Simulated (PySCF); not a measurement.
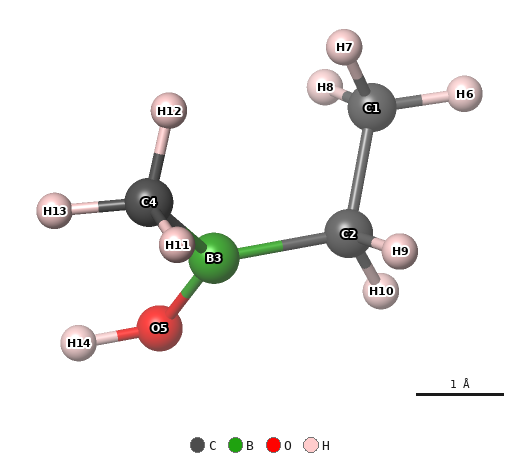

The structure (ball-and-stick view, seen at a tilt; atoms are numbered from 1 in the order of the input).

**Excited-state calculation, with input and output: C₃H₉BO**

- system: C₃H₉BO, SMILES CCB(C)O
- method: TDDFT PW91/6-31++G**, vertical, gas phase, core orbitals frozen in the response (PySCF 2.14.0)

The run did not end well. The geometry comes from this level: GFN2-xTB.

## What the program printed
```
final grid: 104392 points
cycle   1  E = -223.9725189352  dE = -2.550e-01  |g| = 4.977e-01  |ddm| = 3.534e+00
cycle   2  E = -223.9358686948  dE =  3.665e-02  |g| = 6.761e-01  |ddm| = 1.197e+00
cycle   3  E = -223.8146813585  dE =  1.212e-01  |g| = 1.023e+00  |ddm| = 1.525e+00
cycle   4  E = -222.8314756383  dE =  9.832e-01  |g| = 2.155e+00  |ddm| = 3.136e+00
cycle   5  E = -219.8988805030  dE =  2.933e+00  |g| = 3.441e+00  |ddm| = 5.619e+00
cycle   6  E = -205.1006494627  dE =  1.480e+01  |g| = 5.353e+00  |ddm| = 1.837e+01
cycle   7  E = -110.1853212312  dE =  9.492e+01  |g| = 1.367e+01  |ddm| = 5.727e+01
cycle   8  E = -173.2785505413  dE = -6.309e+01  |g| = 8.872e+00  |ddm| = 5.803e+01
cycle   9  E = -97.2219990299  dE =  7.606e+01  |g| = 1.332e+01  |ddm| = 2.859e+01
cycle  10  E = -151.1604680133  dE = -5.394e+01  |g| = 1.097e+01  |ddm| = 3.175e+01
[... 75 cycles left out ...]
cycle  86  E = -102.3237229299  dE =  1.993e+00  |g| = 1.376e+01  |ddm| = 2.721e+01
cycle  87  E = -104.3171261557  dE = -1.993e+00  |g| = 1.090e+01  |ddm| = 2.721e+01
cycle  88  E = -102.3237229299  dE =  1.993e+00  |g| = 1.376e+01  |ddm| = 2.721e+01
cycle  89  E = -104.3171261557  dE = -1.993e+00  |g| = 1.090e+01  |ddm| = 2.721e+01
cycle  90  E = -102.3237229299  dE =  1.993e+00  |g| = 1.376e+01  |ddm| = 2.721e+01
cycle  91  E = -104.3171261557  dE = -1.993e+00  |g| = 1.090e+01  |ddm| = 2.721e+01
cycle  92  E = -102.3237229299  dE =  1.993e+00  |g| = 1.376e+01  |ddm| = 2.721e+01
cycle  93  E = -104.3171261557  dE = -1.993e+00  |g| = 1.090e+01  |ddm| = 2.721e+01
cycle  94  E = -102.3237229299  dE =  1.993e+00  |g| = 1.376e+01  |ddm| = 2.721e+01
cycle  95  E = -104.3171261557  dE = -1.993e+00  |g| = 1.090e+01  |ddm| = 2.721e+01
SCF not converged, last energy = -104.3171261557
```

This output came from the following input.

## Input
```
{"job": {"kind": "uv", "xc": "PW91", "basis": "6-31++G**", "nstates": 1, "ntriplets": 2, "tda": false, "scf": {"diis": false, "aux": "sto-3g", "max_cycle": 95}}, "charge": 0, "multiplicity": 1}
C      1.801929     0.018646    -0.037655
C      0.790435    -0.187039     1.096611
B     -0.700643    -0.400069     0.560673
C     -1.511423     0.792296    -0.120796
O     -1.228535    -1.618351     0.724046
H      2.805074     0.156827     0.361051
H      1.545466     0.894554    -0.629257
H      1.811478    -0.846712    -0.696234
H      0.837305     0.683817     1.754137
H      1.104883    -1.049593     1.686146
H     -1.810645     1.519666     0.632376
H     -0.909318     1.334095    -0.845333
H     -2.417435     0.460265    -0.626855
H     -2.119247    -1.758875     0.398947
```

The first line tells a small driver script what to run in PySCF; the rest is the geometry in Å.

Launched with:
```bash
OMP_NUM_THREADS=1 python <driver script> task.json out
```

## What the run reported

```json
{"quantity": "outcome", "value": "not converged"}
{"quantity": "total energy", "value": "−104.317126 hartree"}
{"quantity": "HOMO", "value": "−64.25 eV"}
{"quantity": "LUMO", "value": "−60.54 eV"}
{"quantity": "dipole moment", "value": "231.04 D"}
{"quantity": "hardware", "value": "1 CPU thread, shared host"}
{"quantity": "wall time", "value": "54 s"}
{"quantity": "peak memory", "value": "0.47 GiB"}
```

## What went wrong

Some settings of this run were drawn to be unusual or wrong. The run did not converge. At least one of its steps failed, so the values that rest on that step are not results.

Hardware: one thread of Arm Neoverse V1. The machine was shared with other jobs.
